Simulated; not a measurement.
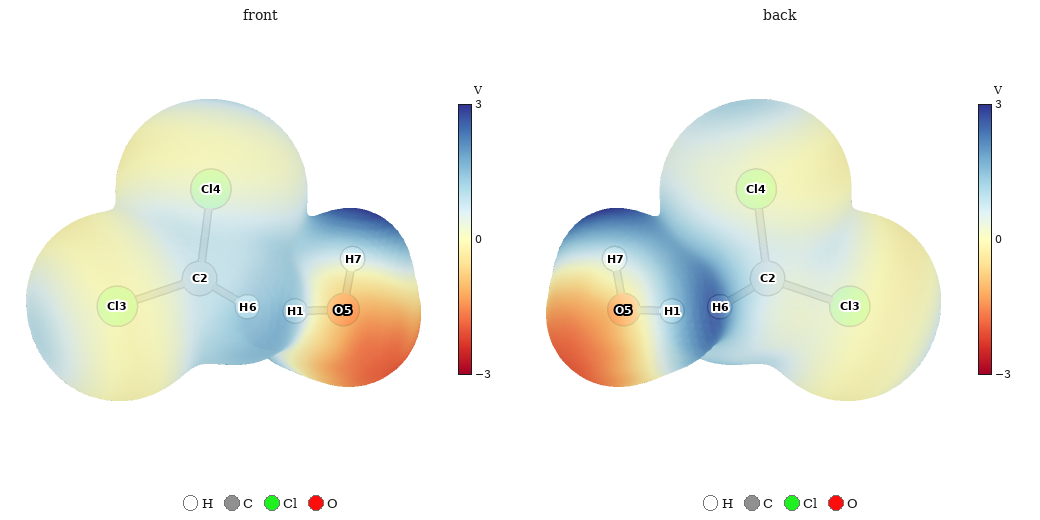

The picture shows: H2O···CHCl2 (doublet). The molecular electrostatic potential painted on the density surface at 0.004 e/bohr³, seen from the front and from behind; the colour scale runs from red (negative) to blue (positive).

Computed with UKS PBE0-D4/def2-SVP.

```json
{"atom": "H", "x (Å)": "-1.0054", "y (Å)": "0.7139", "z (Å)": "-0.7029"}
{"atom": "C", "x (Å)": "0.5796", "y (Å)": "-0.9009", "z (Å)": "0.0228"}
{"atom": "Cl", "x (Å)": "1.4639", "y (Å)": "-2.2492", "z (Å)": "-0.5170"}
{"atom": "Cl", "x (Å)": "-0.1544", "y (Å)": "-0.9768", "z (Å)": "1.5672"}
{"atom": "O", "x (Å)": "-0.8028", "y (Å)": "1.6381", "z (Å)": "-0.5027"}
{"atom": "H", "x (Å)": "0.8965", "y (Å)": "0.0916", "z (Å)": "-0.3113"}
{"atom": "H", "x (Å)": "-0.9776", "y (Å)": "1.6832", "z (Å)": "0.4439"}
```

Where is the surface potential most negative and most positive?

Answer. The most negative region (about −1.9 V, or −44 kcal/mol for a unit charge) lies over O5, the most positive (about +2.8 V, or +65 kcal/mol for a unit charge) over H7. Cl3 shows a σ-hole: about +1.0 V, or +23 kcal/mol for a unit charge at the tip opposite its bond, against about −0.1 V on its flanks. Cl4 shows a σ-hole: about +1.1 V, or +25 kcal/mol for a unit charge at the tip opposite its bond, against about +0.3 V, or +7 kcal/mol for a unit charge on its flanks. O5 is a likely acceptor of a hydrogen bond.

Timing: the PBE0-D4/def2-SVP relaxation behind this (7 atoms in its input) took 44 s of wall time on 2 threads of AMD EPYC 7B13 (Zen 3), with a peak memory of 0.23 GiB. The command was `dft run input.yaml --threads 2 --pin off --max-ram 3072MiB --backend cpu --events-out ev --progress --plain --runs-dir out`. The host was shared, so the time is rough. The program was a development build.
